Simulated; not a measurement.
NF3: frequency calculation

NF3, computed with MP2/6-31G*, RHF.

The geometry was optimised with MP2/6-31G*. Figures and captions count atoms from 1; the log counts them from 0 in places.

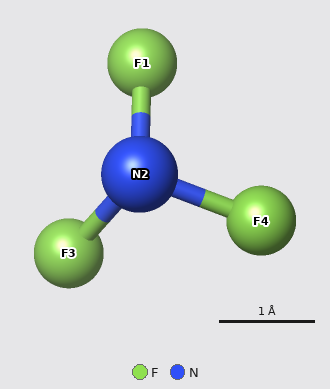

The structure as given in the input (ball-and-stick view, seen at a tilt; atoms are numbered from 1 in the order of the input). Bond lengths as drawn: F–N 1.38 Å.

## The input
```yaml
basis:
  gaussian:
    orbitals: "6-31G*"
crystal:
  periodic: [false, false, false]
  atoms:
    - {symbol: F, position_ang: [0.620909, 0.000749, 1.083890]}
    - {symbol: "N", position_ang: [0.364514, -0.076483, -0.274614]}
    - {symbol: F, position_ang: [-0.647479, -1.020651, -0.315250]}
    - {symbol: F, position_ang: [-0.337945, 1.096396, -0.494025]}
magnetization:
  spin_polarized: false
  initial_magnetization: 0
correlation:
  method: mp2
phonons:
  temperatures:
    t_min: 298.15
    t_max: 298.15
    t_step: 1
```

Hardware: 1 thread of Arm Neoverse V1, 24 GiB of memory available, shared host.

Command:
```bash
dft run job.yaml --threads 1 --pin off --max-ram 3480MiB --events-out events.jsonl --progress --plain --runs-dir runs
```

## The program's output
```
Functional definition: HF
  name "HF"
  exchange = exact_x
  correlation = 0
these checks for a lower state are left out or cut short: cluster_reference
573 factors; integrals over basis functions are off by at most 9.7e-5 eV
mean field evaluation 1: about -9587.7970 eV, gradient 4.9e1 eV
mean field evaluation 2: about -9587.8493 eV, gradient 4.9e1 eV
mean field evaluation 4: about -9592.7501 eV, gradient 4.1e0 eV
mean field evaluation 8: about -9592.8701 eV, gradient 4.7e-1 eV
mean field -9592.87172930 eV, -352.5315337699 hartree, gradient 5.5e-6 eV, S^2 0.000000; 0 other end points of the search recorded, 0 dependent functions left out
4 core orbitals not correlated: weight in the atoms' cores, before any rotation towards them, 1.000 or more for the frozen orbitals, at most 0.000 for the correlated occupied ones
reference -9592.87172930 eV, -352.5315337699 hartree; 13, 13 occupied and 43, 43 virtual orbitals, 573 factors
second order -18.91835909 eV of doubles, -0.00000000 eV of singles
the calculation of the forces begins
mean field evaluation 16: about -9592.8717 eV, gradient 5.5e-6 eV
these checks for a lower state are left out or cut short: starts, cluster_reference, orbital_swaps, neighbouring_geometries, increment
573 factors; integrals over basis functions are off by at most 9.7e-5 eV
mean field -9592.87044198 eV, -352.5314864616 hartree, gradient 2.7e-6 eV, S^2 0.000000; 0 other end points of the search recorded, 0 dependent functions left out
[... from here on the field's lines of each further geometry are left out, up to the last ...]
4 core orbitals not correlated: weight in the atoms' cores, before any rotation towards them, 1.000 or more for the frozen orbitals, at most 0.000 for the correlated occupied ones
reference -9592.87537231 eV, -352.5316676480 hartree; 13, 13 occupied and 43, 43 virtual orbitals, 573 factors
second order -18.91467579 eV of doubles, -0.00000000 eV of singles
the calculation of the forces begins
these checks for a lower state are left out or cut short: starts, cluster_reference, orbital_swaps, neighbouring_geometries, increment
573 factors; integrals over basis functions are off by at most 9.8e-5 eV
mean field evaluation 128: about -9592.8680 eV, gradient 2.9e-4 eV
mean field -9592.86799335 eV, -352.5313964762 hartree, gradient 1.4e-6 eV, S^2 0.000000; 0 other end points of the search recorded, 0 dependent functions left out
4 core orbitals not correlated: weight in the atoms' cores, before any rotation towards them, 1.000 or more for the frozen orbitals, at most 0.000 for the correlated occupied ones
reference -9592.86799335 eV, -352.5313964762 hartree; 13, 13 occupied and 43, 43 virtual orbitals, 573 factors
second order -18.92205439 eV of doubles, -0.00000000 eV of singles
the calculation of the forces begins
Total energy: -9611.79008840 eV, -353.2267706433 hartree
Atom 0 at     0.620909     0.000749     1.083890 Å, force     0.000015    -0.000017    -0.000154 eV/Å
Atom 1 at     0.364514    -0.076483    -0.274614 Å, force    -0.000240     0.000062     0.000189 eV/Å
Atom 2 at    -0.647479    -1.020651    -0.315250 Å, force     0.000123     0.000073    -0.000025 eV/Å
Atom 3 at    -0.337945     1.096396    -0.494025 Å, force     0.000102    -0.000117    -0.000010 eV/Å
Dipole moment:     0.022724    -0.004769    -0.017120 e Å
Vibrations: 489.60 489.60 654.08 960.21 960.22 1062.20 cm⁻¹, zero-point energy 0.286149 eV
Checks for a lower state left out: cluster_reference
```

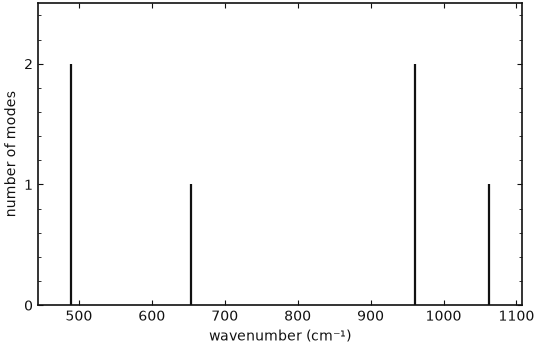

Harmonic vibrational wavenumbers from the force constants; neighbouring modes closer than 3 cm⁻¹ are counted in one stick. 6 modes from 490 to 1062 cm⁻¹, none imaginary.

## Results in brief

| quantity | value |
| --- | --- |
| outcome | converged |
| total energy | −353.226771 hartree |
| SCF energy | −352.531534 hartree |
| MP2 energy | −353.226771 hartree |
| correlation energy | −0.695237 hartree |
| basis functions | 60 |
| largest force | 0.000 eV/Å |
| SCF solution under orbital rotations | stable |
| zero-point energy | 0.010516 hartree |
| wavenumbers, lowest and highest | 490 and 1062 cm⁻¹ |
| wall time | 12 s |
| peak memory | 0.11 GiB |
